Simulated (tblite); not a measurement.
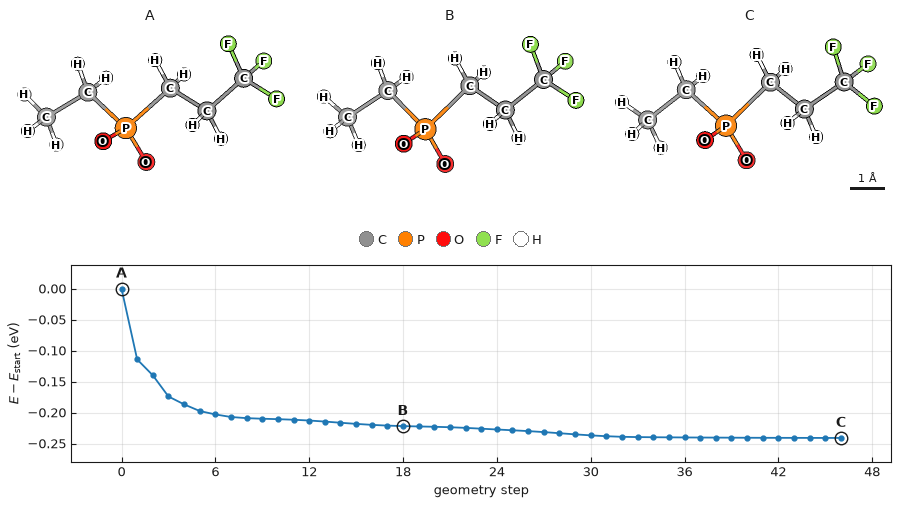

Frames of a relaxation of C5H9F3O2P (charge −1), marked on the history of the run. A ball-and-stick model, seen at a tilt.

The calculation used tblite 0.8.0, GFN2-xTB geometry optimisation, gas phase. 

Describe the path.

Answer. After 46 geometry steps the energy has fallen by 0.241 eV. The largest move after the best rigid fit is that of an H atom, 0.24 Å. By element the largest moves are H 0.24 Å, F 0.23 Å, C 0.18 Å, O 0.08 Å, P 0.07 Å. Near-neighbour distances that change, for instance: C–P 1.808 → 1.870 Å, C–P 1.831 → 1.892 Å, O–P 1.526 → 1.489 Å, C–C 1.526 → 1.515 Å. Among the angles between lasting bonds that change: P–C–C 110.9° → 102.5°, C–C–P 112.9° → 106.3°, O–P–O 122.8° → 119.1°. Cost: 0.36 s on 1 thread of Arm Neoverse V2, on a shared host. From step 0 to 18: H atoms move most (0.10 Å), energy −0.222 eV. From step 18 to 46: F and H atoms move most (0.18 Å), energy −0.019 eV.

```csv
step,"E − E(0), eV"
0,0.0000
1,-0.1143
2,-0.1399
3,-0.1741
4,-0.1868
5,-0.1976
6,-0.2031
7,-0.2072
8,-0.2091
9,-0.2100
10,-0.2107
12,-0.2129
14,-0.2165
16,-0.2199
18,-0.2219
19,-0.2225
21,-0.2237
23,-0.2261
25,-0.2286
27,-0.2316
29,-0.2352
31,-0.2382
33,-0.2396
35,-0.2401
37,-0.2404
38,-0.2405
40,-0.2407
42,-0.2409
44,-0.2410
46,-0.2410
```
